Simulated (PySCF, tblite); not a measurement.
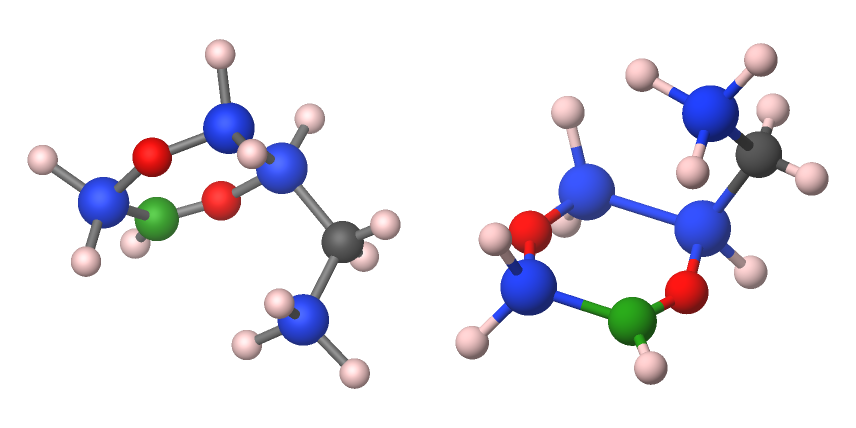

The same structure drawn twice, from different directions. Colours: silicon blue, carbon dark grey, oxygen red, boron green, hydrogen pink.

The geometry was computed by an optimisation with GFN2-xTB. A GFN2-xTB frequency run at this geometry shows a minimum.

Question: What is the molecular formula?

Answer: CH₁₁BO₂Si₄, 19 atoms: 1 carbon, 11 hydrogen, 1 boron, 2 oxygen and 4 silicon.

Question: Give the symmetry (Schoenflies symbol).

Answer: C1.

The parts below concern this one geometry. Atoms keep their numbers from picture to picture.

**Bond orders**

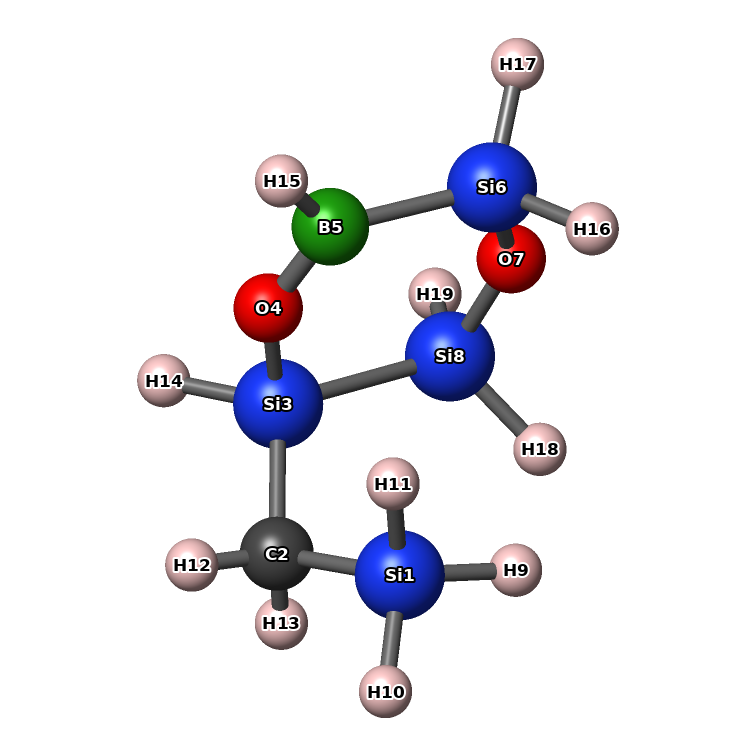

The thickness of each stick grows with its Mayer bond order. A GFN2-xTB frequency run at this geometry shows a minimum. Level of theory: PBE0/pcSseg-1 (PySCF 2.14.0).

Question: Which bond between heavy atoms has the highest Mayer bond order?

Answer: O4–B5, 1.24, at a length of 1.325 Å.

List the Mayer bond orders of Si1–C2, C2–Si3, Si3–O4, Si3–Si8, O4–B5, B5–Si6, Si6–O7, O7–Si8 (bonds between heavy atoms, one of each equivalent set).

| bond | Mayer order | length (Å) |
| --- | --- | --- |
| Si1–C2 | 0.91 | 1.902 |
| C2–Si3 | 0.90 | 1.907 |
| Si3–O4 | 0.82 | 1.650 |
| Si3–Si8 | 0.91 | 2.306 |
| O4–B5 | 1.24 | 1.325 |
| B5–Si6 | 0.94 | 1.976 |
| Si6–O7 | 0.86 | 1.651 |
| O7–Si8 | 0.93 | 1.627 |

**Charges**

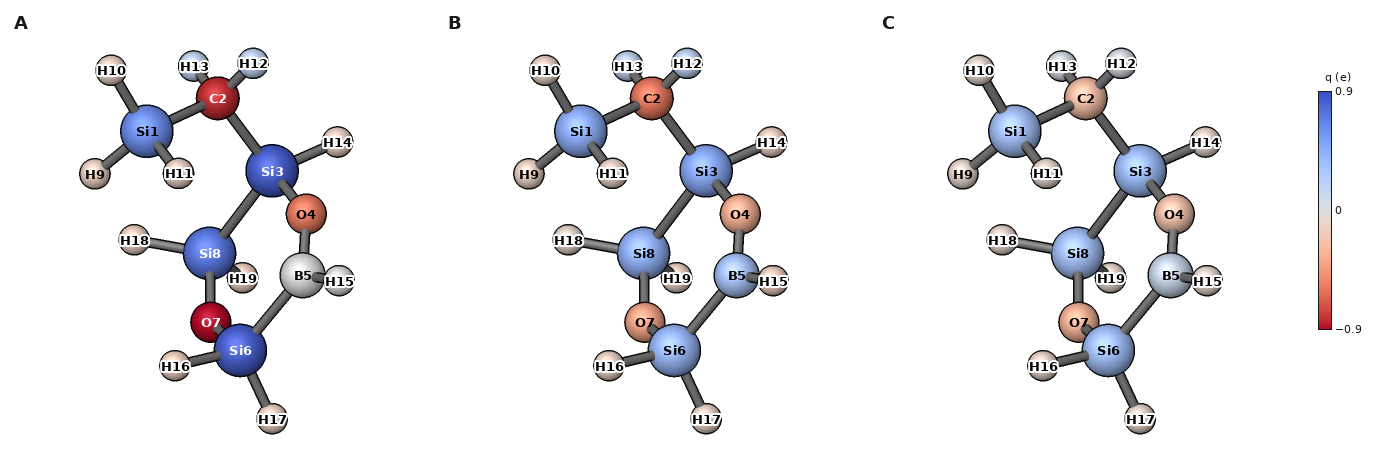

Atomic charges of one calculation by 3 schemes, on one colour scale. A GFN2-xTB frequency run at this geometry shows a minimum. Level of theory: PBE0/pcSseg-1 (PySCF 2.14.0).

Question: The schemes are ESP-fitted, Hirshfeld, IAO. Which panel shows which?

Answer: A IAO, B ESP-fitted, C Hirshfeld.

List the charges (e), one line for each set of equivalent atoms.

```json
{"atom": "Si1", "IAO": "0.60", "ESP-fitted": "0.44", "Hirshfeld": "0.31"}
{"atom": "C2", "IAO": "−0.83", "ESP-fitted": "−0.58", "Hirshfeld": "−0.25"}
{"atom": "Si3", "IAO": "0.82", "ESP-fitted": "0.46", "Hirshfeld": "0.34"}
{"atom": "O4", "IAO": "−0.57", "ESP-fitted": "−0.33", "Hirshfeld": "−0.22"}
{"atom": "B5", "IAO": "0.00", "ESP-fitted": "0.29", "Hirshfeld": "0.11"}
{"atom": "Si6", "IAO": "0.81", "ESP-fitted": "0.37", "Hirshfeld": "0.32"}
{"atom": "O7", "IAO": "−0.89", "ESP-fitted": "−0.39", "Hirshfeld": "−0.31"}
{"atom": "Si8", "IAO": "0.71", "ESP-fitted": "0.40", "Hirshfeld": "0.31"}
{"atom": "H9", "IAO": "−0.12", "ESP-fitted": "−0.11", "Hirshfeld": "−0.07"}
{"atom": "H10", "IAO": "−0.11", "ESP-fitted": "−0.11", "Hirshfeld": "−0.08"}
{"atom": "H11", "IAO": "−0.12", "ESP-fitted": "−0.10", "Hirshfeld": "−0.07"}
{"atom": "H12", "IAO": "0.17", "ESP-fitted": "0.18", "Hirshfeld": "0.05"}
{"atom": "H13", "IAO": "0.16", "ESP-fitted": "0.16", "Hirshfeld": "0.04"}
{"atom": "H14", "IAO": "−0.12", "ESP-fitted": "−0.12", "Hirshfeld": "−0.08"}
{"atom": "H15", "IAO": "0.00", "ESP-fitted": "−0.14", "Hirshfeld": "−0.07"}
{"atom": "H16", "IAO": "−0.13", "ESP-fitted": "−0.11", "Hirshfeld": "−0.09"}
{"atom": "H17", "IAO": "−0.13", "ESP-fitted": "−0.10", "Hirshfeld": "−0.08"}
{"atom": "H18", "IAO": "−0.13", "ESP-fitted": "−0.10", "Hirshfeld": "−0.08"}
{"atom": "H19", "IAO": "−0.13", "ESP-fitted": "−0.11", "Hirshfeld": "−0.08"}
```

**Electronic properties**

A GFN2-xTB frequency run at this geometry shows a minimum. Properties computed with PBE0/pcSseg-1, gas phase (PySCF 2.14.0).

What does the calculation give?

- dipole moment: 2.16 D
- HOMO energy (Kohn–Sham orbital): −7.02 eV
- LUMO energy (Kohn–Sham orbital): −1.29 eV
- HOMO–LUMO gap: 5.74 eV

**Quadrupole coupling**

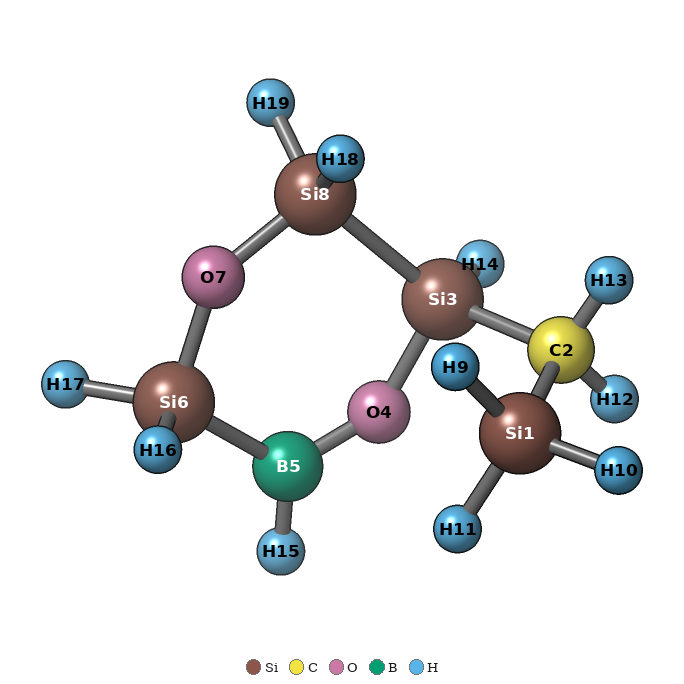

A GFN2-xTB frequency run at this geometry shows a minimum. Electric field gradients from the ground-state density, PBE0/pcSseg-1 (PySCF 2.14.0), non-relativistic apart from any core potentials.

Give the largest field-gradient component, the quadrupole coupling constant and the asymmetry for 17O at O4 (Q = −25.6 mb), 11B at B5 (Q = 40.59 mb), 17O at O7 (Q = −25.6 mb).

```
atom  V_zz (a.u.)  e²qQ/h (MHz)     η
  O4       −0.881          5.30  0.81
  B5        0.469          4.48  0.32
  O7        1.057         −6.36  0.26
```

The geometry is semi-empirical. Around B, Si such bond lengths and angles can be off by a tenth of an ångström or more and by several degrees, and values that hang on the shape move with them.

Wall time with 19 atoms in the input: PBE0/pcSseg-1 NMR shielding in PySCF, 1.7 min, on one thread of Arm Neoverse N1. Time covers all that its run computed. The hosts were shared, so times are rough.
